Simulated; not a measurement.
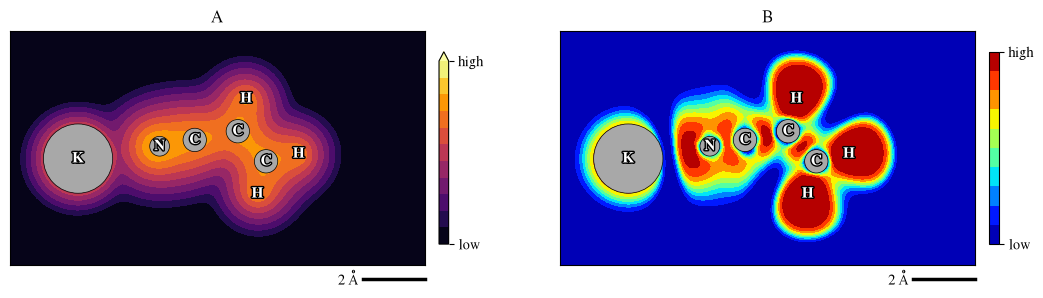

C3H3KN (charge +1): 2 fields on the molecular plane, with unlabelled colour scales. Grey discs cover the atomic cores.

Geometry: PBE0-D4/def2-TZVP.

These are results of an electronic-structure code, RKS PBE0-D4/def2-TZVPPD, not measurements.

| atom | x (Å) | y (Å) | z (Å) |
| --- | --- | --- | --- |
| K | -0.0490 | 0.7272 | -4.4494 |
| C | -0.2213 | -0.7368 | 1.4374 |
| C | 0.2185 | 0.3207 | 0.7598 |
| C | 0.1281 | 0.3937 | -0.6547 |
| N | 0.0654 | 0.4744 | -1.8019 |
| H | -0.6685 | -1.5903 | 0.9426 |
| H | -0.1401 | -0.7670 | 2.5166 |
| H | 0.6671 | 1.1783 | 1.2496 |

**The panels show electron density and electron localisation function in some order. Assign them.**

Panel A: electron density. Panel B: electron localisation function. From the grid: C–N (1.15 Å): ρ is about 3.7 e/Å³ halfway; the ELF peaks at about 0.85 between the atoms: a short, multiple covalent bond. C–C (1.33 Å): ρ at the midpoint is about 2.4 e/Å³; the ELF peaks at about 0.95 between the atoms; a multiple bond.

Cost: the PBE0-D4/def2-TZVPPD run behind this (8 atoms in its input) needed 2.6 s of wall time on 4 threads of Arm Neoverse V1. Command: `dft run in.yaml --threads 4 --pin off --events-out ev --progress --plain --max-ram 9574MiB`. The host was shared, so the time is rough. The program was a development build.
